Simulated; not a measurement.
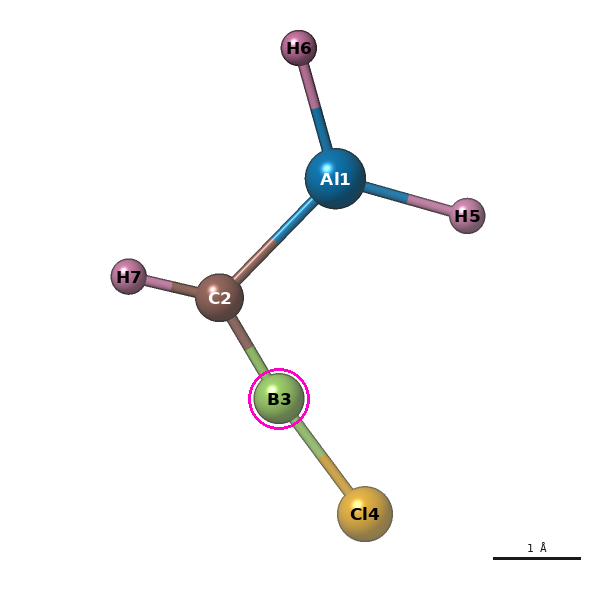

Orthographic view. Atoms fade into the background with distance from the viewer. The computed structure is the end point of a PBE0-D4/def2-TZVP optimisation. No frequency run is at hand to confirm it as a minimum.

Q: Name the neighbours of the circled atom.

A: The circled atom is B3; it is bonded to C2, Cl4.

Q: Which two atoms are farthest apart in space?

A: Cl4 and H6, 5.49 Å.

Q: What is the shortest path along bonds from the circled atom to H5?

A: B3–C2–Al1–H5, 3 bonds; through space the two are 3.03 Å apart.

Time and hardware: the PBE0-D4/def2-TZVP run behind this (7 atoms in its input) took 19 s of wall time on 2 threads of Arm Neoverse V2. The host was shared, and the program was a development build.
